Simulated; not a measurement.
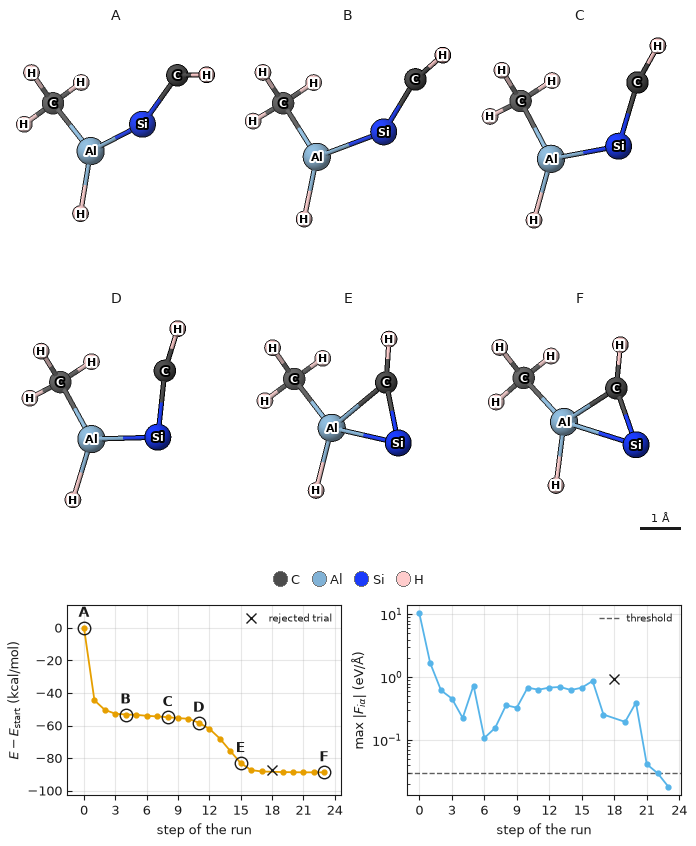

Frames of a relaxation of C₂H₅AlSi, marked on the history of the run. The picture is a ball-and-stick view, seen from a free direction.



All numbers below come from an electronic-structure code, RKS PBE-D4/def2-SVP. (force threshold 0.03 eV/Å; at most 250 steps)

### Describe the path.

An H atom moves most after the best rigid fit: 1.91 Å. Largest moves by element: H 1.91 Å, Si 1.54 Å, C 1.10 Å, Al 0.43 Å. Some distances before and after: Al–C 3.454 → 1.964 Å, Al–Si 1.909 → 2.761 Å, C–Si 1.649 → 1.709 Å, C–H 1.060 → 1.103 Å. New bonds form: Al–C (3.45 → 1.96 Å). Bond angles that change, for instance: Al–Si–C 152.1° → 44.9°, C–Al–Si 120.9° → 157.6°, Si–Al–H 116.1° → 79.9°. Over 22 accepted moves (23 points after the start) the energy falls by 88.7 kcal/mol. Largest force component: 10 eV/Å at the start, 0.018 eV/Å at the end. The line search rejected the trial step at point 18 of the run, counted from 0. From step 0 to 4: an H atom moves most (0.50 Å), energy −53.2 kcal/mol. From step 4 to 8: an H atom moves most (0.69 Å), energy −1.61 kcal/mol. From step 8 to 11: an H atom moves most (0.57 Å), energy −3.43 kcal/mol. From step 11 to 15: an H atom moves most (0.78 Å), energy −24.8 kcal/mol. From step 15 to 23: an H atom moves most (0.31 Å), energy −5.65 kcal/mol.

Cost: the run behind this (9 atoms in its input) took 38 s of wall time on 2 threads of Intel Xeon Platinum 8175M. Command: `dft run in.yaml --threads 2 --pin off --events-out ev --progress --plain --max-ram 4352MiB`. The host was shared, and the program was a development build.
